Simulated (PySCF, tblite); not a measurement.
**C6H10GaN: geometry, infrared bands and NMR shifts**

What infrared bands and NMR shifts should C6H10GaN (`C#[C][Ga@H-]([CH2]C)[N+]#CC`) show?

Computed with tblite 0.8.0 and PySCF 2.14.0, with density-fitted response routines of our own, on a single molecule in the gas phase. Atoms are numbered from 0 throughout.

### 1 The starting structure

18 atoms, charge 0, multiplicity 1; geometry from: force field or distance geometry start.

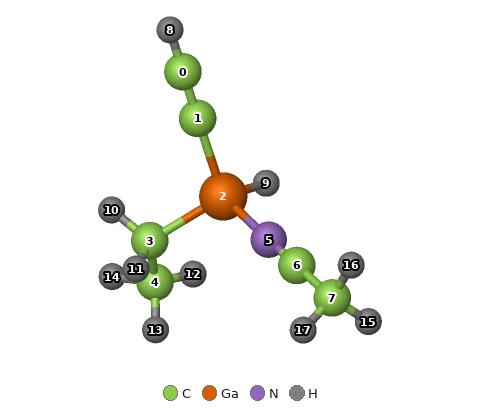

As it starts; carbon green, gallium orange, nitrogen purple, hydrogen grey, atoms numbered.

### 2 Relaxing the molecule with GFN2-xTB

The job: settings as JSON, then the geometry in Å.

```
{"job": {"kind": "relax", "xc": "GFN2-xTB", "basis": "xTB"}, "charge": 0, "multiplicity": 1}
C      0.559700     3.027200    -2.166300
C      0.189900     1.981200    -1.706200
Ga    -0.347200     0.249400    -0.912200
C     -1.760000     0.630900     0.411800
C     -2.793500    -0.443300     0.599700
N      1.118700    -0.592300    -0.103400
C      2.042900    -1.093300     0.386600
C      3.231600    -1.713700     1.014900
H      0.871000     3.948200    -2.594400
H     -0.833100    -0.706600    -2.096900
H     -2.287400     1.576800     0.187600
H     -1.272200     0.787000     1.414500
H     -2.866900    -1.177100    -0.204300
H     -2.621400    -0.963900     1.576500
H     -3.790600     0.088300     0.692800
H      3.130200    -2.807300     0.829100
H      4.169900    -1.296500     0.556000
H      3.249600    -1.488900     2.102600
```

Started as:

```sh
$ OMP_NUM_THREADS=1 python probes_run.py task.json out
```

One launch serves the whole session: the jobs run in the order shown.

The log of the run:

```text
step      E/eV     max force
  0    -596.13322    2.217
  1    -596.35233    2.347
  2    -596.37232    3.843
  3    -596.53340    0.812
  4    -596.55352    1.658
  5    -596.60442    0.664
  6    -596.63941    0.627
  7    -596.66851    0.347
  8    -596.67656    0.284
  9    -596.68644    0.223
 10    -596.69422    0.242
 11    -596.69981    0.191
 12    -596.70340    0.180
 13    -596.70702    0.158
 14    -596.71123    0.209
 15    -596.71514    0.166
 16    -596.71786    0.146
 17    -596.71982    0.097
 18    -596.72155    0.119
 19    -596.72297    0.086
 20    -596.72391    0.081
 21    -596.72461    0.064
 22    -596.72549    0.093
 23    -596.72692    0.115
 24    -596.72895    0.141
 25    -596.73125    0.164
 26    -596.73351    0.119
 27    -596.73587    0.145
 28    -596.73887    0.157
 29    -596.74259    0.171
 30    -596.74591    0.159
 31    -596.74915    0.185
 32    -596.75311    0.197
 33    -596.75813    0.203
 34    -596.76429    0.271
 35    -596.77017    0.256
 36    -596.77408    0.458
 37    -596.78077    0.138
 38    -596.78567    0.166
 39    -596.79138    0.164
 40    -596.79582    0.154
 41    -596.79912    0.193
 42    -596.80197    0.146
 43    -596.80465    0.185
 44    -596.80742    0.143
 45    -596.81013    0.170
 46    -596.81139    0.126
 47    -596.81347    0.102
 48    -596.81570    0.117
 49    -596.81776    0.096
 50    -596.81905    0.151
 51    -596.81997    0.102
 52    -596.82099    0.099
 53    -596.82246    0.088
 54    -596.82346    0.109
 55    -596.82515    0.083
 56    -596.82629    0.073
 57    -596.82727    0.085
 58    -596.82821    0.112
 59    -596.82926    0.116
 60    -596.83040    0.092
 61    -596.83160    0.097
 62    -596.83273    0.096
 63    -596.83380    0.100
 64    -596.83480    0.080
 65    -596.83561    0.067
 66    -596.83630    0.084
 67    -596.83692    0.057
 68    -596.83743    0.056
 69    -596.83780    0.054
 70    -596.83813    0.058
 71    -596.83835    0.052
 72    -596.83846    0.021
 73    -596.83850    0.017
 74    -596.83854    0.024
 75    -596.83860    0.029
 76    -596.83868    0.037
 77    -596.83879    0.041
 78    -596.83887    0.026
 79    -596.83895    0.026
 80    -596.83904    0.035
 81    -596.83918    0.054
 82    -596.83935    0.067
 83    -596.83951    0.045
 84    -596.83965    0.036
 85    -596.83981    0.042
 86    -596.84008    0.081
 87    -596.84052    0.125
 88    -596.84103    0.110
 89    -596.84143    0.058
 90    -596.84167    0.036
 91    -596.84183    0.041
 92    -596.84199    0.055
 93    -596.84214    0.032
 94    -596.84224    0.030
 95    -596.84232    0.029
 96    -596.84242    0.037
 97    -596.84256    0.055
 98    -596.84272    0.032
 99    -596.84288    0.030
100    -596.84303    0.031
101    -596.84320    0.038
102    -596.84338    0.036
103    -596.84358    0.038
104    -596.84381    0.051
105    -596.84407    0.065
106    -596.84433    0.117
107    -596.84459    0.060
108    -596.84487    0.093
109    -596.84515    0.051
110    -596.84544    0.050
111    -596.84589    0.042
112    -596.84623    0.055
113    -596.84665    0.056
114    -596.84745    0.052
115    -596.84775    0.049
116    -596.84792    0.023
117    -596.84800    0.028
118    -596.84805    0.027
119    -596.84810    0.037
120    -596.84816    0.022
121    -596.84823    0.024
122    -596.84830    0.021
123    -596.84837    0.021
124    -596.84845    0.020
125    -596.84851    0.020
126    -596.84855    0.021
127    -596.84860    0.031
128    -596.84867    0.028
129    -596.84873    0.022
130    -596.84878    0.020
131    -596.84882    0.020
132    -596.84886    0.032
133    -596.84891    0.026
134    -596.84897    0.028
135    -596.84903    0.020
136    -596.84909    0.024
137    -596.84918    0.020
138    -596.84931    0.022
139    -596.84944    0.027
140    -596.84956    0.037
141    -596.84966    0.032
142    -596.84979    0.048
143    -596.84995    0.047
144    -596.85015    0.055
145    -596.85029    0.051
146    -596.85043    0.039
147    -596.85055    0.036
148    -596.85064    0.025
149    -596.85068    0.020
150    -596.85071    0.020
151    -596.85073    0.006
```

Hardware: 1 thread of Arm Neoverse V2, shared host.

The steps of the relaxation: (not every step is listed)

| step | energy from step 0 (eV) | largest force (eV/Å) |
| --- | --- | --- |
| 0 | 0.0000 | 2.2173 |
| 1 | -0.2191 | 2.3473 |
| 2 | -0.2391 | 3.8430 |
| 3 | -0.4002 | 0.8118 |
| 4 | -0.4203 | 1.6575 |
| 5 | -0.4712 | 0.6645 |
| 6 | -0.5062 | 0.6274 |
| 7 | -0.5353 | 0.3472 |
| 8 | -0.5433 | 0.2836 |
| 21 | -0.5914 | 0.0642 |
| 34 | -0.6311 | 0.2709 |
| 47 | -0.6803 | 0.1023 |
| 60 | -0.6972 | 0.0919 |
| 73 | -0.7053 | 0.0166 |
| 86 | -0.7069 | 0.0814 |
| 99 | -0.7097 | 0.0298 |
| 112 | -0.7130 | 0.0552 |
| 125 | -0.7153 | 0.0201 |
| 138 | -0.7161 | 0.0219 |
| 146 | -0.7172 | 0.0393 |
| 147 | -0.7173 | 0.0363 |
| 148 | -0.7174 | 0.0254 |
| 149 | -0.7175 | 0.0201 |
| 150 | -0.7175 | 0.0204 |
| 151 | -0.7175 | 0.0062 |

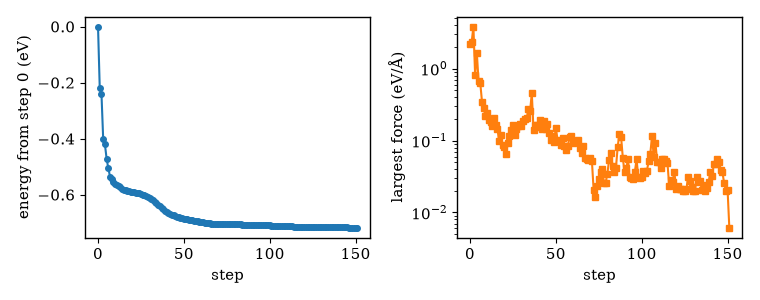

Energy and force, step by step.

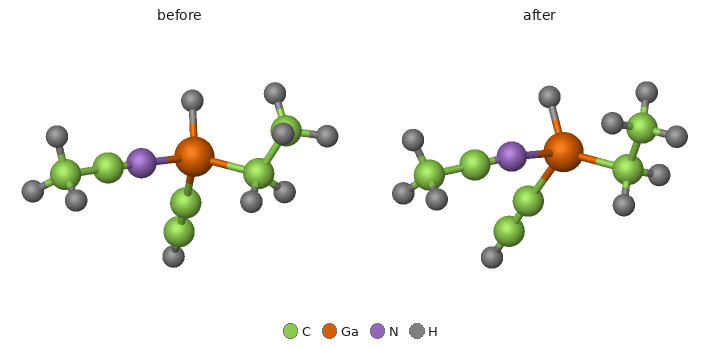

Before and after, at one scale.

Distances of close pairs at the start and the end, largest changes first:

```
  bond  before (Å)  after (Å)  change (Å)
Ga2–N5       1.874      2.076      +0.202
 C6–C7       1.481      1.425      -0.056
Ga2–C3       1.973      2.027      +0.053
C4–H14       1.134      1.092      -0.042
Ga2–H9       1.598      1.557      -0.041
C7–H16       1.125      1.090      -0.035
 C3–C4       1.502      1.535      +0.032
C4–H13       1.120      1.092      -0.028
```

The end geometry stands in the next job.

### 3 Harmonic vibrations with GFN2-xTB

The job: settings as JSON, then the geometry in Å.

```
{"job": {"kind": "ir", "xc": "GFN2-xTB", "basis": "xTB"}, "charge": 0, "multiplicity": 1}
C      1.280259     2.707710    -1.999654
C      0.573421     1.801684    -1.623918
Ga    -0.682425     0.398830    -1.053861
C     -2.086484     0.740018     0.367097
C     -2.745697    -0.577813     0.796719
N      0.755751    -0.645879     0.018498
C      1.793134    -0.991853     0.364092
C      3.070271    -1.437864     0.812259
H      1.906271     3.491082    -2.331661
H     -0.844774    -0.743021    -2.100228
H     -2.864647     1.434070     0.021192
H     -1.629462     1.225058     1.242283
H     -3.218658    -1.063651    -0.058602
H     -2.000379    -1.267493     1.199614
H     -3.508503    -0.413543     1.560153
H      3.188921    -2.497173     0.584865
H      3.847531    -0.869356     0.301717
H      3.156709    -1.284491     1.887779
```

The log of the run:

```text
mode    cm-1     km/mol
  1     -14.6      0.05
  2      21.5      4.92
  3      27.2      4.36
  4      40.0      0.51
  5      56.7      0.17
  6      92.4      1.94
  7     102.7      1.92
  8     155.9      1.97
  9     185.8      6.34
 10     202.1      5.97
 11     212.3     26.39
 12     235.3     26.22
 13     359.9      3.31
 14     366.3      1.14
 15     426.3     43.96
 16     502.5     81.57
 17     515.4    197.23
 18     574.6    172.22
 19     626.3    154.27
 20     673.9     59.11
 21     676.1     45.89
 22     922.4      9.90
 23     981.7     14.43
 24     985.2     14.23
 25     988.4     17.87
 26    1007.0     21.98
 27    1033.6     10.45
 28    1222.6      8.38
 29    1233.2     11.01
 30    1356.7     45.11
 31    1394.1     18.33
 32    1395.9     20.29
 33    1406.4      0.36
 34    1468.4      1.24
 35    1497.2      0.45
 36    1501.4      1.03
 37    1667.7    407.26
 38    2134.1     20.76
 39    2369.6    183.51
 40    2856.5     64.88
 41    2885.7     48.53
 42    2965.6     62.00
 43    2973.4     79.08
 44    2984.9     28.48
 45    3014.8      0.44
 46    3015.3      0.32
 47    3017.5      1.02
 48    3302.4     15.44
```

The strongest bands and the atoms that carry them (share of the mass-weighted mode):

```
cm⁻¹  km/mol                                 atoms
 502    81.6            C3 44 %, Ga2 22 %, H9 12 %
 515   197.2                               H9 76 %
 575   172.2                     H9 64 %, H10 10 %
 626   154.3  H9 28 %, H11 24 %, H10 22 %, C3 15 %
1668   407.3                               H9 98 %
2370   183.5                      C6 61 %, N5 38 %
2856    64.9                    H11 77 %, H10 15 %
2973    79.1                    H14 65 %, H12 24 %
```

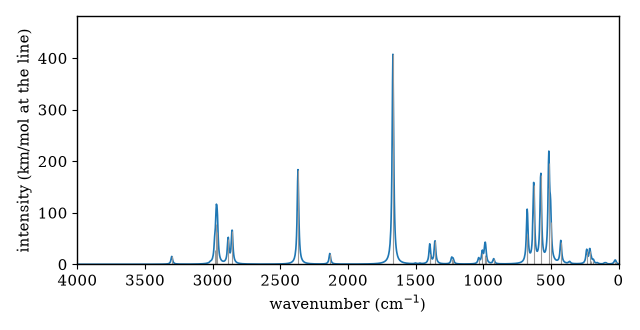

The infrared spectrum from these modes, unscaled. Lines are broadened to a width of 14 cm⁻¹ (Lorentzian).

### 4 NMR shieldings: PBE0/pcSseg-1

Same as in step 3 but for these lines:

```diff
@@ -1,2 +1,2 @@
-{"job": {"kind": "ir", "xc": "GFN2-xTB", "basis": "xTB"}, "charge": 0, "multiplicity": 1}
+{"job": {"kind": "nmr", "xc": "PBE0", "basis": "pcSseg-1"}, "charge": 0, "multiplicity": 1}
 C      1.280259     2.707710    -1.999654
```

Method: GIAO PBE0/pcSseg-1 NMR shielding, non-relativistic, gas phase.

The log of the run:

```text
coarse grid: 68336 points
cycle   1  E = -2213.1867360087  dE =  1.396e-01  |g| = 1.099e+00  |ddm| = 3.951e+00
cycle   2  E = -2213.0227755016  dE =  1.640e-01  |g| = 1.444e+00  |ddm| = 1.614e+00
cycle   3  E = -2213.3096174033  dE = -2.868e-01  |g| = 3.792e-01  |ddm| = 1.011e+00
cycle   4  E = -2213.3384220075  dE = -2.880e-02  |g| = 9.938e-02  |ddm| = 2.526e-01
cycle   5  E = -2213.3401688406  dE = -1.747e-03  |g| = 2.033e-02  |ddm| = 7.484e-02
cycle   6  E = -2213.3402511744  dE = -8.233e-05  |g| = 9.079e-03  |ddm| = 2.141e-02
cycle   7  E = -2213.3402689649  dE = -1.779e-05  |g| = 3.200e-03  |ddm| = 7.378e-03
cycle   8  E = -2213.3402715034  dE = -2.538e-06  |g| = 5.498e-04  |ddm| = 2.527e-03
final grid: 145256 points
cycle   9  E = -2213.3403089010  dE =  6.612e-08  |g| = 9.012e-04  |ddm| = 2.715e-03
cycle  10  E = -2213.3403082240  dE =  6.770e-07  |g| = 1.895e-03  |ddm| = 1.936e-03
cycle  11  E = -2213.3403090941  dE = -8.701e-07  |g| = 2.483e-04  |ddm| = 1.295e-03
cycle  12  E = -2213.3403091087  dE = -1.460e-08  |g| = 3.192e-05  |ddm| = 1.830e-04
cycle  13  E = -2213.3403091089  dE = -1.855e-10  |g| = 1.461e-05  |ddm| = 2.963e-05
converged SCF energy = -2213.3403091089

GIAO shielding tensors (ppm)
atom      isotropic    diamagn.    paramagn.     s11        s22        s33       span
  0 C       88.052     261.725    -173.673      3.734      4.850    255.572    251.837
  1 C       83.524     264.052    -180.528    -21.502    -18.731    290.804    312.306
  2 Ga    1500.932    2637.052   -1136.120   1410.466   1436.433   1655.896    245.430
  3 C      178.443     251.860     -73.417    171.441    176.777    187.112     15.671
  4 C      172.515     245.989     -73.474    163.878    167.222    186.445     22.567
  5 N       15.379     340.864    -325.485   -140.949   -136.915    324.001    464.950
  6 C       59.066     272.464    -213.398    -51.882    -47.048    276.127    328.009
  7 C      186.061     249.725     -63.663    177.453    178.246    202.486     25.033
  8 H       30.148      34.066      -3.918     24.740     24.813     40.891     16.151
  9 H       27.384      28.764      -1.380     21.756     22.734     37.661     15.904
 10 H       31.017      29.836       1.181     25.642     29.491     37.918     12.275
 11 H       31.024      32.783      -1.759     26.700     29.719     36.652      9.952
 12 H       30.506      29.001       1.505     25.808     28.910     36.799     10.991
 13 H       30.737      31.504      -0.767     25.384     30.734     36.092     10.708
 14 H       30.247      27.623       2.624     24.910     27.536     38.296     13.386
 15 H       29.433      26.199       3.234     24.392     27.154     36.752     12.360
 16 H       29.342      27.296       2.046     24.237     27.725     36.064     11.827
 17 H       29.425      27.702       1.724     24.341     27.336     36.599     12.257
```

It took 39 s on 1 thread of Arm Neoverse V2, shared host; peak memory 1 GiB.

The references, computed at this level on geometries of the same kind, shield at (ppm): 1H TMS 31.72, 13C TMS 186.9, 15N NH3 267.7. Their shielding less the atom's gives the shift. The references are single molecules in the gas phase, so shifts against H2O, NH3, PH3, H3PO4 or CFCl3 are not on the usual liquid scales and can be off by tens of ppm. Atoms listed in one row are averaged.

```
        atoms                                 environment  σ (ppm)  δ (ppm)
           C6                       nitrilium-type carbon     59.1    127.9
           C1                               alkyne carbon     83.5    103.4
           C0                      terminal alkyne carbon     88.1     98.9
           C4                               methyl carbon    172.5     14.4
           C3                        sp3 CH2 bonded to Ga    178.4      8.5
           C7                methyl carbon α to a nitrile    186.1      0.9
           H9           hydrogen on a Ga bonded to 2 C, N    27.38     4.33
H15, H16, H17  hydrogen on a methyl carbon α to a nitrile    29.40     2.32
           H8        hydrogen on a terminal alkyne carbon    30.15     1.57
H12, H13, H14                 hydrogen on a methyl carbon    30.50     1.22
          H10         hydrogen on an sp3 CH2 bonded to Ga    31.02     0.70
          H11         hydrogen on an sp3 CH2 bonded to Ga    31.02     0.69
          Ga2                      Ga bonded to 2 C, N, H     1501        –
           N5            donor nitrogen of a Lewis adduct     15.4    252.3
```

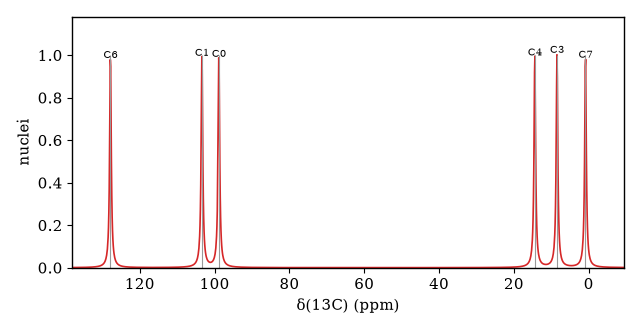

13C lines at the computed shifts, without couplings. Lines are broadened to a width of 0.51 ppm (Lorentzian).

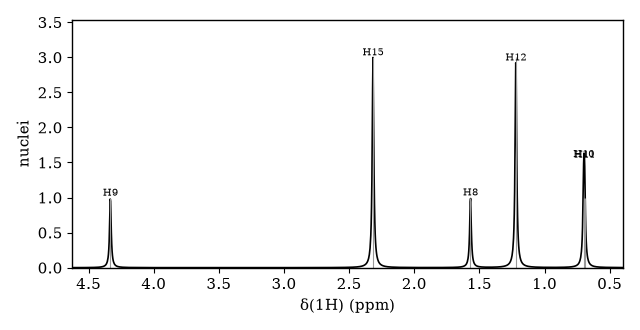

1H lines at the computed shifts, without couplings. Lines are broadened to a width of 0.01 ppm (Lorentzian).

Charges from the same density, by scheme (e):

```
atoms  Mulliken    IAO  Hirshfeld  ESP fit
   C0     -0.31  -0.26      -0.15    -0.31
   C1     -0.21  -0.30      -0.22    -0.37
  Ga2      0.88   0.56       0.35     0.66
   C3     -0.64  -0.54      -0.19    -0.28
   C4     -0.27  -0.40      -0.13    -0.01
   N5     -0.47  -0.14      -0.09    -0.39
   C6      0.20   0.25       0.18     0.53
   C7     -0.19  -0.46      -0.06    -0.57
```

Hirshfeld charges:

C0 -0.15; C1 -0.22; Ga2 0.35; C3 -0.19; C4 -0.13; N5 -0.09; C6 0.18; C7 -0.06; H8 0.08; H9 -0.16; H10 0.02; H11 0.02; H12 0.03; H13 0.02; H14 0.03; H15 0.09; H16 0.09; H17 0.09

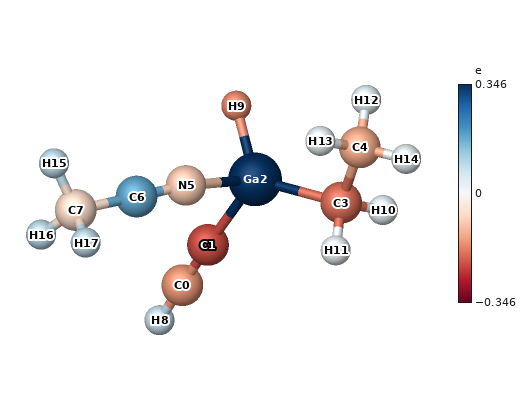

Hirshfeld charges, as colours on the atoms.

Mayer bond orders: C0–C1 2.66, C1–Ga2 0.70, Ga2–C3 0.83, C3–C4 1.04, Ga2–N5 0.20, N5–C6 2.81, C6–C7 1.06.

### 5 Summary of results

| quantity | value |
| --- | --- |
| strongest single infrared mode (GFN2-xTB) | 1668 cm⁻¹, 407 km/mol |
| zero-point energy (GFN2-xTB) | 82.4 kcal/mol |
| 13C shifts against TMS (PBE0/pcSseg-1) | 127.9, 103.4, 98.9, 14.4, 8.5, 0.9 ppm |
| 1H shifts against TMS (PBE0/pcSseg-1, means over atoms taken as alike) | 4.33, 2.32, 1.57, 1.22, 0.70, 0.69 ppm |
| 15N shifts against NH3 (PBE0/pcSseg-1) | 252.3 ppm |
| shieldings of Ga (PBE0/pcSseg-1) | Ga2 1500.9 ppm |

What this shows: The optimisation took 151 steps and gained 0.718 eV; among the close pairs (by a distance rule), Ga2–N5 changed most, from 1.874 to 2.076 Å. The lowest mode is slightly imaginary (15i cm⁻¹), a soft motion within the noise of the Hessian, so the minimum is not strictly shown. The strongest single mode, at 1668 cm⁻¹, moves mainly H9. Unscaled tight-binding wavenumbers are off by several per cent, some by more. Its intensities can rank the bands wrongly. At PBE0/pcSseg-1: Shielding is most anisotropic at N5 (span 465 ppm, paramagnetic term -325 ppm). Spin-orbit coupling is left out, which matters for shieldings and couplings at and beside the heavy atoms.
